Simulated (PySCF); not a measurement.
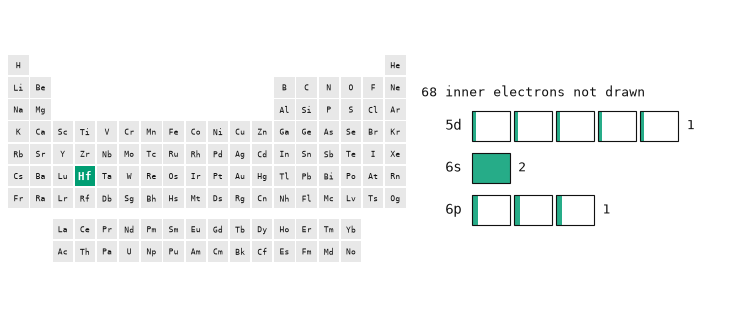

**Figure 1.** Left, the place of hafnium in the periodic table; right, the outer shells of the nominal configuration: a box for each of the 2l + 1 orbitals, shaded by the share of the shell that is filled, with the electron count at the right.

## Atomic calculation, with input and output: Hf

- system: Hf, configuration 1s2 2s2 2p6 3s2 3p6 3d10 4s2 4p6 4d10 4f14 5s2 5p6 5d1 6s2 6p1, multiplicity 3.
- method: unrestricted PBE, ANO-RCC-VTZP, spin-free X2C-1e, Gaussian nucleus (PySCF)

The input:
```python
from pyscf import gto, scf, dft, mp, cc
import basis_set_exchange as bse
mol = gto.M(atom="Hf 0 0 0", charge=0, spin=2, symmetry="D2h",
            basis=gto.basis.parse(bse.get_basis("ANO-RCC-VTZP", elements=["Hf"], fmt="nwchem")),
            nucmod="G")
mf = dft.UKS(mol, xc="PBE").sfx2c1e()
mf.irrep_nelec = {'Ag': (10, 10), 'B1g': (3, 2), 'B2g': (2, 2), 'B3g': (2, 2), 'Au': (1, 1), 'B1u': (7, 6), 'B2u': (6, 6), 'B3u': (6, 6)}
mf.kernel()
```

The script is an equivalent of what the driver set up; the driver started from orbitals of its own, so the log can be shorter than this script's would be, and it computed the properties (radii, ⟨L²⟩, response) afterwards. It held the occupations shell by shell, which the script's counts by irreducible representation don't always enforce.

Hardware: 1 CPU thread, shared host.

Output (extracts):
```
damping factor = 0
level_shift factor = 0
DIIS = <class 'pyscf.scf.diis.CDIIS'>
diis_start_cycle = 1
diis_space = 10
diis_damp = 0
SCF conv_tol = 1e-09
SCF conv_tol_grad = None
number electrons alpha = 37  beta = 35
XC functionals = PBE
    J. P. Perdew, K. Burke, and M. Ernzerhof.,  Phys. Rev. Lett. 77, 3865 (1996)
    J. P. Perdew, K. Burke, and M. Ernzerhof.,  Phys. Rev. Lett. 78, 1396 (1997)
    J. P. Perdew, K. Burke, and M. Ernzerhof.,  Phys. Rev. Lett. 77, 3865 (1996)
    J. P. Perdew, K. Burke, and M. Ernzerhof.,  Phys. Rev. Lett. 78, 1396 (1997)
cycle= 1 E= -15078.0190421767  delta_E= -0.00641  |g|= 0.721  |ddm|= 0.318
cycle= 2 E= -15077.8940890408  delta_E= 0.125  |g|= 1.48  |ddm|= 0.314
cycle= 3 E= -15078.0589895507  delta_E= -0.165  |g|= 0.0146  |ddm|= 0.212
cycle= 4 E= -15078.059029253  delta_E= -3.97e-05  |g|= 0.00145  |ddm|= 0.0173
cycle= 5 E= -15078.0590376252  delta_E= -8.37e-06  |g|= 0.00102  |ddm|= 0.0122
cycle= 6 E= -15078.0590420011  delta_E= -4.38e-06  |g|= 0.00055  |ddm|= 0.00899
cycle= 7 E= -15078.0590457195  delta_E= -3.72e-06  |g|= 8.09e-05  |ddm|= 0.0196
cycle= 8 E= -15078.0590457245  delta_E= -5.01e-09  |g|= 2.52e-05  |ddm|= 0.000307
cycle= 9 E= -15078.0590457252  delta_E= -6.48e-10  |g|= 6.91e-07  |ddm|= 0.00017
converged SCF energy = -15078.0590457252  <S^2> = 2.0142754  2S+1 = 3.0095019
```

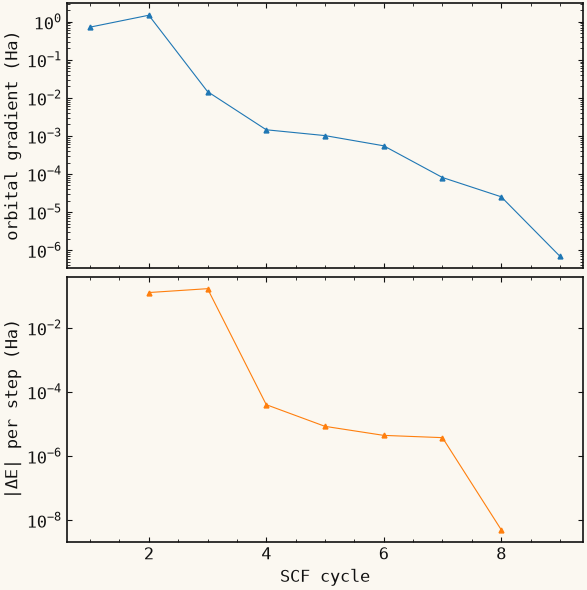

**Figure 2.** Convergence: orbital gradient and change of the energy from step to step (the smallest changes aren't drawn) against the SCF cycle. The residual comes down, with one marked jump up, by a factor of about 2, at step 2. It goes from 0.72 to 6.9×10⁻⁷ in 9 steps.

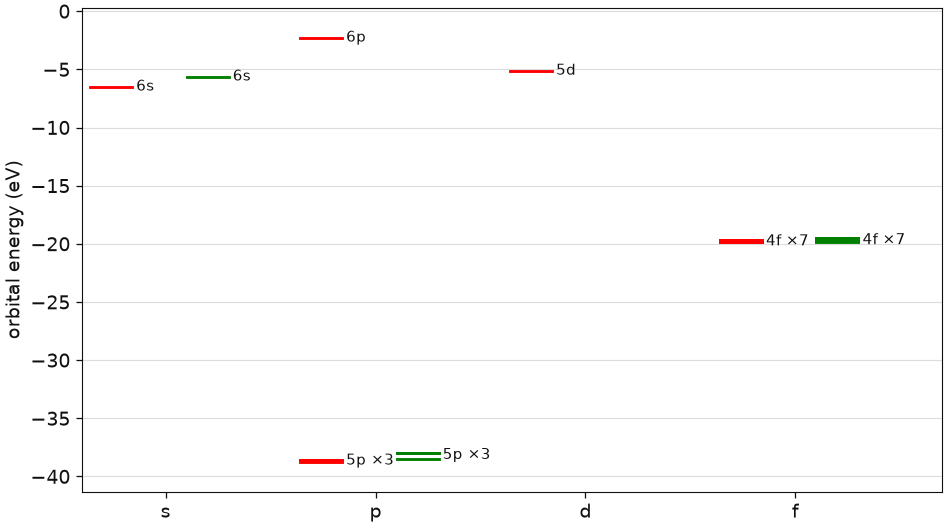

**Figure 3.** Orbital energies of the mean field, from the top down to −38.8 eV, by angular momentum, α spin at the left of each column and β at the right; ×n counts the orbitals under one label. Empty levels that the record names by l alone aren't drawn. The highest filled orbital is 6p α at −2.28 eV, the lowest empty one d α at −4.86 eV.

Summary:

- outcome: converged
- total energy: −15078.0590 hartree
- ⟨S²⟩: 2.014
- ⟨L²⟩: 8.05
- SCF iterations: 9
- CPU time: 7.7 s (integrals apart)

Notes:

The driver held the occupations shell by shell, and empty d levels lie below the filled 6p. This is not the ground configuration of the species. ⟨L²⟩ departs from that of the intended term, so the determinant mixes terms.
